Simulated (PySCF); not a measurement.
# IrBr6−: ligand-field states

What do calculations give for the ligand-field states of IrBr6−?

Computed with PySCF 2.14.0 and routines of our own; the level stands in each step. Atoms count from 0.

## (1) The system as given

7 atoms, charge -1, states of the metal's open shell are computed; geometry from: model geometry, bond lengths from ionic radii.

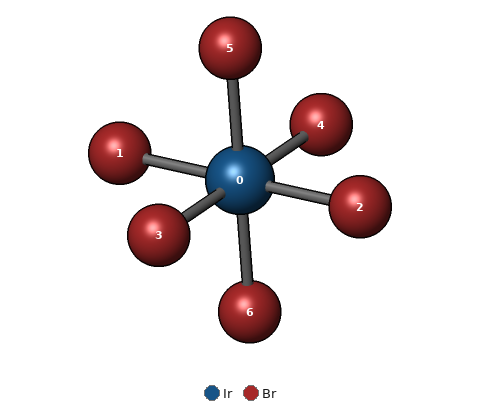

The starting geometry (iridium blue, bromine red); sticks join atoms by distance alone.

## (2) Ligand-field states: state-averaged CASSCF in water

What the job is given:

```
{"job": {"kind": "lf", "basis": {"metal": "x2c-TZVPall", "ligand": "x2c-SVPall"}, "nevpt": true, "solvent": "water"}, "charge": -1, "metal": "Ir", "open_shell": "d4"}
Ir     0.000000     0.000000     0.000000
Br     0.000000     0.000000     2.430000
Br     0.000000     0.000000    -2.430000
Br     2.430000     0.000000     0.000000
Br    -2.430000     0.000000     0.000000
Br     0.000000     2.430000     0.000000
Br    -0.000000    -2.430000     0.000000
```

Level: state-averaged CASSCF of the metal d shell, SC-NEVPT2 on the averaged canonical orbitals, state-interaction spin-orbit coupling.

Run with:

```bash
$ OMP_NUM_THREADS=1 python lf_run.py task.json out
```

This one command runs all jobs of the session in turn.

Standard output:

```text
basis functions 273, electrons 288, active (4e, 5o)
stage 1: DIIS on the effective Fock matrix, level shift 0.30
cycle   1  E = -33447.7713005176  dE = -3.345e+04  max|g| = 1.334e+00
cycle   2  E = -33448.9183541683  dE = -1.147e+00  max|g| = 6.862e-01
cycle   3  E = -33448.6821564555  dE =  2.362e-01  max|g| = 6.366e-01
cycle   4  E = -33449.5969331180  dE = -9.148e-01  max|g| = 2.757e-01
cycle   5  E = -33449.0301488571  dE =  5.668e-01  max|g| = 3.430e-01
cycle   6  E = -33449.6060540173  dE = -5.759e-01  max|g| = 2.453e-01
cycle   7  E = -33448.9903975135  dE =  6.157e-01  max|g| = 3.753e-01
cycle   8  E = -33448.3714790998  dE =  6.189e-01  max|g| = 9.739e-01
cycle   9  E = -33447.7408815032  dE =  6.306e-01  max|g| = 1.254e+00
cycle  10  E = -33448.2959894301  dE = -5.551e-01  max|g| = 1.118e+00
cycle  11  E = -33448.0809963642  dE =  2.150e-01  max|g| = 1.178e+00
cycle  12  E = -33448.7866726207  dE = -7.057e-01  max|g| = 9.784e-01
cycle  13  E = -33448.4730152794  dE =  3.137e-01  max|g| = 1.060e+00
cycle  14  E = -33448.9453416139  dE = -4.723e-01  max|g| = 9.145e-01
cycle  15  E = -33448.3763966031  dE =  5.689e-01  max|g| = 1.084e+00
stage 2: quasi-Newton rotations from the point of smallest gradient
cycle  17  E = -33449.9418365918  dE = -3.358e-01  max|g| = 3.834e-01
cycle  18  E = -33450.0881579191  dE = -1.463e-01  max|g| = 5.244e-01
cycle  20  E = -33450.2807586999  dE = -1.926e-01  max|g| = 4.498e-01
cycle  21  E = -33450.5057209326  dE = -2.250e-01  max|g| = 1.082e-01
cycle  22  E = -33450.5316124089  dE = -2.589e-02  max|g| = 7.367e-02
cycle  25  E = -33450.5373373832  dE = -5.725e-03  max|g| = 2.117e-02
cycle  26  E = -33450.5388879271  dE = -1.551e-03  max|g| = 1.129e-02
cycle  27  E = -33450.5394575464  dE = -5.696e-04  max|g| = 1.785e-03
cycle  28  E = -33450.5394632342  dE = -5.688e-06  max|g| = 4.165e-04
cycle  29  E = -33450.5394638470  dE = -6.128e-07  max|g| = 1.435e-04
cycle  30  E = -33450.5394638827  dE = -3.575e-08  max|g| = 3.388e-05
cycle  31  E = -33450.5394638851  dE = -2.416e-09  max|g| = 7.272e-06
converged average energy = -33450.5394638851

 mult deg   label        CASSCF/cm-1   NEVPT2/cm-1
   3   3   3T1g                0.0           0.0
   1   3   1T2g             5524.0        5432.1
   1   2   1Eg              7044.8        5959.0
   1   1   1A1g            14387.9       12585.0
   5   2   5Eg             20433.8       23342.8
   3   2   3Eg             28128.6       29818.5
   3   3   3T1g            30053.0       31891.5
   3   3   3T2g            30350.7       32334.9
   3   1   3A1g            30836.9       32601.3
   3   1   3A2g            31499.8       32982.0
   3   2   3Eg             31698.1       32997.7
   1   1   1A2g            33651.9       35052.3
   1   3   1T2g            33658.1       35081.8
   1   3   1T1g            34510.6       35570.7
   1   2   1Eg             35168.0       35995.5
   1   1   1A1g            38028.8       37646.9
   3   3   3T2g            40411.0       38246.7
   3   3   3T1g            40452.5       38623.1
   1   3   1T1g            44229.7       41407.3
   1   3   1T2g            45047.4       42028.2
   5   3   5T2g            52588.0       55577.1
   3   3   3T2g            60517.1       61332.7
   3   3   3T1g            61027.8       61448.8
   3   3   3T2g            64185.8       62305.0
   3   3   3T1g            63531.9       63079.6
   3   2   3Eg             63844.1       63354.0
   1   3   1T2g            63980.4       64124.0
   1   2   1Eg             65731.2       65225.7
   1   1   1A1g            66404.8       65368.5
   1   3   1T2g            68190.1       66012.5
   1   3   1T1g            70316.8       66973.1
   3   3   3T1g            74031.8       67415.7
   1   1   1A2g            71332.8       67544.1
   3   1   3A2g            73148.8       68729.2
   1   2   1Eg             76376.8       70438.0
   1   3   1T2g            80704.9       72106.9
   1   2   1Eg             88456.2       74816.9
   1   1   1A1g            92710.3       77645.5
   3   3   3T1g            95560.8       89838.3
   3   3   3T2g           100106.3       91498.7
   1   3   1T1g            98292.0       92265.7
   1   3   1T2g           105281.6       93867.3
   1   1   1A1g           134753.5      117162.1

spin-orbit levels / cm-1
      0.00  x1  3T1g 0.88 1A1g 0.09
   3434.39  x3  3T1g 0.98
   5590.87  x3  3T1g 0.77 1T2g 0.21
   5785.69  x2  3T1g 0.81 1Eg 0.17
  11912.29  x3  1T2g 0.76 3T1g 0.22
  12244.16  x2  1Eg 0.81 3T1g 0.17
  19291.50  x1  1A1g 0.88 3T1g 0.09
  27993.61  x1  5Eg 0.85 3T1g 0.07 3T1g 0.03
  27998.55  x3  5Eg 0.87 3T1g 0.04 3T1g 0.03
  28027.00  x2  5Eg 0.90 3T2g 0.04
  28029.97  x3  5Eg 0.91 3T2g 0.04
  28042.87  x1  5Eg 0.93 3T2g 0.05
  32943.57  x3  3Eg 0.55 3T1g 0.15 3T2g 0.11
  34230.11  x3  3Eg 0.74 3Eg 0.06 1T2g 0.05
  35184.21  x1  3T1g 0.85 5Eg 0.10
  35529.09  x3  3T1g 0.44 3A1g 0.13 3T2g 0.13
  36184.21  x2  3T2g 0.76 3T1g 0.07 5Eg 0.05
  36718.44  x3  3Eg 0.38 3T2g 0.24 1T2g 0.13
  36985.53  x3  3T2g 0.59 3Eg 0.24 3T1g 0.09
  37539.70  x3  3A2g 0.62 3T1g 0.11 3Eg 0.09
  38176.43  x3  3T1g 0.55 3A2g 0.18 3Eg 0.08
  38186.63  x3  3A1g 0.70 3T1g 0.15 3Eg 0.11
  38388.03  x2  3T1g 0.87 1Eg 0.04 3T2g 0.04
  38641.93  x3  3Eg 0.76 3T2g 0.10 3T1g 0.05
  39186.87  x3  3T2g 0.42 3Eg 0.24 3T1g 0.20
```

Wall time 3.2 min (1 thread of Arm Neoverse V1, shared host); peak memory 1.1 GiB.

Warnings kept with the result: an active orbital is not mainly the metal shell.

An active orbital is only 48 % metal, under the run's own bar for a metal shell, so levels, ζ, ground spin and magnetism of this run may not be those of the metal's shell and are not read here.

## (3) Ligand-field states: state-averaged CASSCF (axial bond length × 0.9) in water

What the job is given:

```
{"job": {"kind": "lf", "basis": {"metal": "x2c-TZVPall", "ligand": "x2c-SVPall"}, "nevpt": true, "solvent": "water", "reuse": true}, "charge": -1, "metal": "Ir", "open_shell": "d4"}
Ir     0.000000     0.000000     0.000000
Br     0.000000     0.000000     2.187000
Br     0.000000     0.000000    -2.187000
Br     2.430000     0.000000     0.000000
Br    -2.430000     0.000000     0.000000
Br     0.000000     2.430000     0.000000
Br    -0.000000    -2.430000     0.000000
```

Method: state-averaged CASSCF of the metal d shell, SC-NEVPT2 on the averaged canonical orbitals, state-interaction spin-orbit coupling.

Standard output:

```text
basis functions 273, electrons 288, active (4e, 5o)
start from the orbitals of the previous structure
stage 1: DIIS on the effective Fock matrix, level shift 0.30
cycle   1  E = -33443.6596012611  dE = -3.344e+04  max|g| = 6.457e+01
cycle   2  E = -33448.7359166126  dE = -5.076e+00  max|g| = 5.663e-01
cycle   3  E = -33449.3742867368  dE = -6.384e-01  max|g| = 7.021e-01
cycle   4  E = -33449.8803928197  dE = -5.061e-01  max|g| = 1.301e-01
cycle   5  E = -33449.9488931935  dE = -6.850e-02  max|g| = 1.215e-01
cycle   6  E = -33450.0511552277  dE = -1.023e-01  max|g| = 2.199e-01
cycle   7  E = -33450.2069815162  dE = -1.558e-01  max|g| = 2.457e-01
cycle   8  E = -33450.3456334555  dE = -1.387e-01  max|g| = 2.120e-01
cycle   9  E = -33450.4281977939  dE = -8.256e-02  max|g| = 1.409e-01
cycle  10  E = -33450.4542439700  dE = -2.605e-02  max|g| = 8.167e-02
cycle  11  E = -33450.4618859613  dE = -7.642e-03  max|g| = 4.046e-02
cycle  12  E = -33450.4637018086  dE = -1.816e-03  max|g| = 2.323e-02
cycle  13  E = -33450.4642482045  dE = -5.464e-04  max|g| = 1.517e-02
cycle  14  E = -33450.4644829513  dE = -2.347e-04  max|g| = 9.526e-03
cycle  15  E = -33450.4645759696  dE = -9.302e-05  max|g| = 6.144e-03
cycle  16  E = -33450.4646224316  dE = -4.646e-05  max|g| = 3.895e-03
cycle  17  E = -33450.4646354078  dE = -1.298e-05  max|g| = 2.953e-03
cycle  18  E = -33450.4646494047  dE = -1.400e-05  max|g| = 2.069e-03
cycle  19  E = -33450.4646597049  dE = -1.030e-05  max|g| = 1.795e-03
cycle  20  E = -33450.4646658626  dE = -6.158e-06  max|g| = 1.625e-03
cycle  21  E = -33450.4646708602  dE = -4.998e-06  max|g| = 1.494e-03
cycle  22  E = -33450.4646713611  dE = -5.008e-07  max|g| = 1.467e-03
cycle  23  E = -33450.4646717043  dE = -3.432e-07  max|g| = 1.356e-03
cycle  24  E = -33450.4646715251  dE =  1.792e-07  max|g| = 1.341e-03
cycle  25  E = -33450.4646717821  dE = -2.570e-07  max|g| = 1.330e-03
cycle  26  E = -33450.4646717953  dE = -1.315e-08  max|g| = 1.375e-03
stage 2: quasi-Newton rotations from the point of smallest gradient
cycle  28  E = -33450.4646814335  dE = -9.651e-06  max|g| = 8.252e-04
cycle  29  E = -33450.4646884124  dE = -6.979e-06  max|g| = 1.004e-03
cycle  30  E = -33450.4646886121  dE = -1.997e-07  max|g| = 1.498e-03
cycle  31  E = -33450.4646906003  dE = -1.988e-06  max|g| = 3.256e-04
cycle  32  E = -33450.4646908124  dE = -2.120e-07  max|g| = 1.387e-04
cycle  33  E = -33450.4646908534  dE = -4.101e-08  max|g| = 2.911e-05
cycle  34  E = -33450.4646908578  dE = -4.431e-09  max|g| = 1.208e-05
cycle  35  E = -33450.4646908596  dE = -1.848e-09  max|g| = 9.727e-06
converged average energy = -33450.4646908596

 mult deg   label        CASSCF/cm-1   NEVPT2/cm-1
   3   1   3A2g                0.0           0.0
   3   2   3Eg              4149.3        4195.6
   1   1   1B2g             5301.1        4619.8
   1   1   1B1g             5694.8        4907.1
   1   1   1A1g             9835.1        7914.5
   1   2   1Eg              8971.9        8525.5
   1   1   1A1g            22348.5       18246.5
   5   1   5A1g            21284.8       23651.8
   3   1   3A1g            28291.4       29397.1
   5   1   5B1g            30807.0       30918.1
   3   1   3B2g            30855.1       31678.7
   3   1   3A1g            30700.2       31694.9
   3   1   3B1g            31208.1       31818.9
   3   2   3Eg             34043.1       32925.1
   1   1   1B2g            33841.5       34325.7
   1   1   1B1g            34183.0       34450.1
   1   1   1A1g            35463.1       34677.5
   3   1   3A2g            35080.1       34805.0
   3   2   3Eg             37916.7       35299.3
   1   2   1Eg             37885.0       36039.0
   3   2   3Eg             41012.8       36707.2
   3   1   3B1g            38399.9       36940.2
   1   1   1A2g            38498.8       37624.1
   1   2   1Eg             41714.6       38151.5
   3   1   3A1g            40635.1       38768.6
   1   2   1Eg             44095.7       39167.8
   3   1   3B1g            41531.1       39589.4
   3   1   3A2g            42427.0       39758.1
   1   1   1B1g            43195.1       41036.3
   3   1   3B2g            46819.9       42791.2
   1   1   1A1g            46808.4       43399.2
   1   1   1A2g            47967.6       44079.3
   1   1   1B2g            52590.5       47364.1
   3   2   3Eg             54704.9       47931.5
   1   2   1Eg             58211.9       50197.4
   5   2   5Eg             59851.6       59144.1
   3   1   3A2g            61985.1       61102.7
   5   1   5B2g            62493.2       62147.1
   3   2   3Eg             66644.4       62806.1
   3   2   3Eg             67993.7       64533.7
   1   1   1B1g            66941.9       65026.4
   1   1   1B2g            67487.8       65211.1
   3   1   3B1g            72998.8       65920.5
   3   2   3Eg             69103.9       66214.2
   1   2   1Eg             72507.0       66894.6
   3   1   3B2g            69516.6       66980.1
   1   1   1A1g            71074.6       67019.8
   3   2   3Eg             72800.2       67610.9
   1   2   1Eg             71255.5       67790.7
   3   1   3A2g            72015.0       68624.7
   3   1   3A1g            71808.2       68738.1
   1   1   1B2g            73254.3       69331.6
   3   1   3B2g            75224.3       69428.2
   1   1   1A1g            79212.8       71507.1
   1   1   1B1g            81815.0       71659.8
   1   2   1Eg             78146.2       71665.4
   3   1   3B1g            80703.8       71989.3
   1   1   1A1g            92210.3       73305.4
   1   1   1A2g            81085.5       73508.7
   3   2   3Eg             81866.5       73899.3

spin-orbit levels / cm-1
      0.00  x1  3A2g 0.60 3Eg 0.24 1A1g 0.11
   2589.20  x1  3A2g 0.90 3Eg 0.07
   2589.26  x1  3A2g 0.90 3Eg 0.07
   5566.22  x1  3Eg 0.98
   6081.41  x1  1B2g 0.63 3Eg 0.34
   6336.75  x1  3Eg 0.68 3A2g 0.26
   6392.03  x1  1B1g 0.60 3Eg 0.37
   6842.81  x1  3Eg 0.77 1Eg 0.17 3A2g 0.04
   6842.99  x1  3Eg 0.77 1Eg 0.17 3A2g 0.04
  10907.93  x1  3Eg 0.61 1B1g 0.38
  10943.77  x1  3Eg 0.64 1B2g 0.35
  12589.28  x1  1A1g 0.85 3A2g 0.12
  12849.87  x1  1Eg 0.79 3Eg 0.14 3A2g 0.05
  12850.68  x1  1Eg 0.79 3Eg 0.14 3A2g 0.05
  22122.30  x1  1A1g 0.90 3Eg 0.05
  26375.41  x1  5A1g 0.88 3A2g 0.05
  26380.39  x1  5A1g 0.88 3A2g 0.04
  26380.48  x1  5A1g 0.88 3A2g 0.04
  26541.06  x1  5A1g 0.91 3Eg 0.04 3Eg 0.03
  26543.72  x1  5A1g 0.91 3Eg 0.04 3Eg 0.03
  30973.20  x1  3A1g 0.69 1A2g 0.11 3Eg 0.08
  31520.66  x1  3A1g 0.65 1Eg 0.06 3A2g 0.04
  31520.84  x1  3A1g 0.65 1Eg 0.06 3A2g 0.04
  33141.14  x1  5B1g 0.71 3Eg 0.10 3Eg 0.07
  33155.88  x1  5B1g 0.72 3Eg 0.11 3Eg 0.07
  33234.33  x1  5B1g 0.73 3B2g 0.09 3B2g 0.03
  33234.50  x1  5B1g 0.73 3B2g 0.09 3B2g 0.03
  33251.57  x1  5B1g 0.73 3B2g 0.17 3B2g 0.05
  33998.26  x1  3A1g 0.54 3A2g 0.10 3Eg 0.08
  33998.34  x1  3A1g 0.54 3A2g 0.10 3Eg 0.08
```

It took 3.2 min on 1 thread of Arm Neoverse V1, shared host; peak memory 1.1 GiB.

Warnings kept with the result: an active orbital is not mainly the metal shell.

An active orbital is only 46 % metal, under the run's own bar for a metal shell, so levels, ζ, ground spin and magnetism of this run may not be those of the metal's shell and are not read here.

## (4) Ligand-field states: state-averaged CASSCF (axial bond length × 0.95) in water

Settings changed since step 3:

```diff
@@ -2,4 +2,4 @@
 Ir     0.000000     0.000000     0.000000
-Br     0.000000     0.000000     2.187000
-Br     0.000000     0.000000    -2.187000
+Br     0.000000     0.000000     2.308500
+Br     0.000000     0.000000    -2.308500
 Br     2.430000     0.000000     0.000000
```

Method: state-averaged CASSCF of the metal d shell, SC-NEVPT2 on the averaged canonical orbitals, state-interaction spin-orbit coupling.

Standard output:

```text
basis functions 273, electrons 288, active (4e, 5o)
start from the orbitals of the previous structure
stage 1: DIIS on the effective Fock matrix, level shift 0.30
cycle   1  E = -33447.6404375687  dE = -3.345e+04  max|g| = 4.175e+01
cycle   2  E = -33449.5058000138  dE = -1.865e+00  max|g| = 3.295e-01
cycle   3  E = -33450.1463829817  dE = -6.406e-01  max|g| = 5.547e-01
cycle   4  E = -33450.0743466203  dE =  7.204e-02  max|g| = 1.005e-01
cycle   5  E = -33450.0879889622  dE = -1.364e-02  max|g| = 7.702e-02
cycle   6  E = -33450.0955250078  dE = -7.536e-03  max|g| = 4.334e-02
cycle   7  E = -33450.0983754788  dE = -2.850e-03  max|g| = 1.924e-02
cycle   8  E = -33450.0989690550  dE = -5.936e-04  max|g| = 5.775e-03
cycle   9  E = -33450.0990704209  dE = -1.014e-04  max|g| = 3.155e-03
cycle  10  E = -33450.0991062225  dE = -3.580e-05  max|g| = 2.548e-03
cycle  11  E = -33450.0991283706  dE = -2.215e-05  max|g| = 3.441e-03
cycle  12  E = -33450.0992360466  dE = -1.077e-04  max|g| = 1.191e-02
cycle  13  E = -33450.1008890817  dE = -1.653e-03  max|g| = 4.107e-02
cycle  14  E = -33450.1401258097  dE = -3.924e-02  max|g| = 1.198e-01
cycle  15  E = -33450.3085488238  dE = -1.684e-01  max|g| = 2.445e-01
stage 2: quasi-Newton rotations from the point of smallest gradient
cycle  17  E = -33450.0991627960  dE = -5.657e-05  max|g| = 7.388e-03
cycle  18  E = -33450.0997585728  dE = -5.958e-04  max|g| = 3.076e-02
cycle  19  E = -33450.1099808794  dE = -1.022e-02  max|g| = 1.263e-01
cycle  20  E = -33450.1816116792  dE = -7.163e-02  max|g| = 3.114e-01
cycle  21  E = -33450.2966054859  dE = -1.150e-01  max|g| = 3.823e-01
cycle  23  E = -33450.4154397523  dE = -1.188e-01  max|g| = 2.859e-01
cycle  24  E = -33450.4975883015  dE = -8.215e-02  max|g| = 1.090e-01
cycle  26  E = -33450.5074159854  dE = -9.828e-03  max|g| = 7.151e-02
cycle  28  E = -33450.5112760862  dE = -3.860e-03  max|g| = 3.020e-02
cycle  29  E = -33450.5122646626  dE = -9.886e-04  max|g| = 3.361e-03
cycle  30  E = -33450.5123281107  dE = -6.345e-05  max|g| = 2.341e-03
cycle  31  E = -33450.5123504283  dE = -2.232e-05  max|g| = 9.725e-04
cycle  32  E = -33450.5123555744  dE = -5.146e-06  max|g| = 3.958e-04
cycle  33  E = -33450.5123564249  dE = -8.506e-07  max|g| = 2.598e-04
cycle  34  E = -33450.5123567432  dE = -3.183e-07  max|g| = 1.151e-04
cycle  35  E = -33450.5123568277  dE = -8.451e-08  max|g| = 7.609e-05
cycle  36  E = -33450.5123568723  dE = -4.457e-08  max|g| = 7.933e-05
cycle  37  E = -33450.5123568847  dE = -1.239e-08  max|g| = 4.362e-05
cycle  38  E = -33450.5123568886  dE = -3.907e-09  max|g| = 9.758e-06
converged average energy = -33450.5123568886

 mult deg   label        CASSCF/cm-1   NEVPT2/cm-1
   3   1   3A2g                0.0           0.0
   3   2   3Eg              1357.7        1271.0
   1   1   1B2g             5504.4        5144.0
   1   1   1B1g             6237.2        5530.7
   1   2   1Eg              6606.1        6293.3
   1   1   1A1g             9037.7        7321.3
   1   1   1A1g            16155.6       13270.3
   5   1   5A1g            20940.9       23442.9
   5   1   5B1g            25493.4       26954.1
   3   1   3A1g            28376.8       29632.8
   3   1   3B2g            30902.9       32235.6
   3   1   3A1g            31176.7       32367.6
   3   1   3B1g            31325.2       32397.3
   3   2   3Eg             31714.3       32505.6
   3   1   3B1g            33647.3       33596.9
   3   1   3A2g            33231.7       34114.2
   3   2   3Eg             34552.0       34443.1
   1   1   1B2g            33984.3       34878.9
   1   1   1B1g            34437.7       35097.2
   1   2   1Eg             35701.3       35725.7
   3   1   3A1g            35993.0       35792.1
   1   1   1A1g            35959.0       35927.5
   3   1   3B1g            36476.2       36184.4
   1   1   1A2g            37348.1       37475.6
   1   2   1Eg             38322.8       37523.7
   3   2   3Eg             40850.3       37526.0
   1   1   1B1g            39025.7       38438.2
   3   1   3A2g            40710.2       38602.3
   1   1   1A1g            41954.6       40217.8
   3   1   3B2g            43253.4       40441.3
   1   2   1Eg             44702.3       40602.6
   1   1   1A2g            45144.2       42034.9
   3   2   3Eg             46850.2       42498.6
   1   1   1B2g            48482.3       44650.9
   1   2   1Eg             50715.8       45311.0
   5   2   5Eg             56629.7       57954.1
   5   1   5B2g            57458.9       58752.0
   3   1   3A2g            61978.4       61373.8
   3   2   3Eg             64449.9       63662.0
   3   2   3Eg             67173.2       63925.9
   3   1   3B2g            65103.4       64257.0
   3   2   3Eg             65953.8       64973.0
   1   1   1B1g            66929.9       65476.8
   3   1   3B1g            68754.1       65569.3
   3   2   3Eg             68245.6       65679.8
   3   1   3B2g            69616.0       65766.4
   1   1   1B2g            67098.2       65772.9
   3   1   3A2g            67715.6       65998.6
   3   1   3A1g            67681.8       66104.9
   1   2   1Eg             68161.0       66693.3
   1   1   1B2g            69897.1       67033.0
   1   1   1A1g            69695.6       67119.0
   1   2   1Eg             72812.6       68186.5
   1   1   1A1g            72755.5       69615.1
   1   2   1Eg             73800.8       69828.5
   3   2   3Eg             77302.5       70091.4
   1   1   1A2g            75742.9       70283.2
   1   1   1B1g            76470.0       70386.9
   3   1   3B1g            77195.6       70999.3
   1   1   1A1g            78661.3       72088.8

spin-orbit levels / cm-1
      0.00  x1  3Eg 0.47 3A2g 0.40 1A1g 0.07
   3243.96  x1  3A2g 0.70 3Eg 0.27
   3244.01  x1  3A2g 0.70 3Eg 0.27
   3881.00  x1  3Eg 0.98
   5586.42  x1  3Eg 0.58 3A2g 0.20 1Eg 0.20
   5586.77  x1  3Eg 0.58 3A2g 0.20 1Eg 0.20
   5634.48  x1  3A2g 0.45 3Eg 0.43 1A1g 0.10
   5837.64  x1  3Eg 0.67 1B2g 0.31
   6060.68  x1  3Eg 0.72 1B1g 0.26
  11194.09  x1  1B2g 0.67 3Eg 0.31
  11349.04  x1  1B1g 0.72 3Eg 0.26
  11948.93  x1  1Eg 0.78 3Eg 0.12 3A2g 0.08
  11948.99  x1  1Eg 0.78 3Eg 0.12 3A2g 0.08
  12852.45  x1  1A1g 0.85 3A2g 0.12
  19046.06  x1  1A1g 0.88 3Eg 0.07
  27343.85  x1  5A1g 0.88 3A2g 0.03
  27352.07  x1  5A1g 0.89
  27352.12  x1  5A1g 0.89
  27439.93  x1  5A1g 0.91 3Eg 0.05
  27443.76  x1  5A1g 0.91 3Eg 0.05
  30747.02  x1  5B1g 0.85 3Eg 0.07 3Eg 0.03
  30750.32  x1  5B1g 0.88 3B2g 0.03
  30750.39  x1  5B1g 0.88 3B2g 0.03
  30754.20  x1  5B1g 0.90 3B2g 0.04
  30757.62  x1  5B1g 0.85 3Eg 0.07 3Eg 0.03
  32181.23  x1  3A1g 0.63 3Eg 0.18 1A2g 0.08
  32933.40  x1  3A1g 0.65 1Eg 0.06 3B1g 0.04
  32933.48  x1  3A1g 0.65 1Eg 0.06 3B1g 0.04
  35137.61  x2  3A1g 0.25 3Eg 0.25 3A2g 0.13
  35321.48  x1  3Eg 0.74 3A2g 0.09 5A1g 0.06
```

It took 3.3 min on 1 thread of Arm Neoverse V1, shared host; peak memory 1.1 GiB.

Warnings kept with the result: an active orbital is not mainly the metal shell; spin Hamiltonian not valid, low-lying orbital states.

An active orbital is only 48 % metal, under the run's own bar for a metal shell, so levels, ζ, ground spin and magnetism of this run may not be those of the metal's shell and are not read here.

(Part 1 of 2 ends here.)
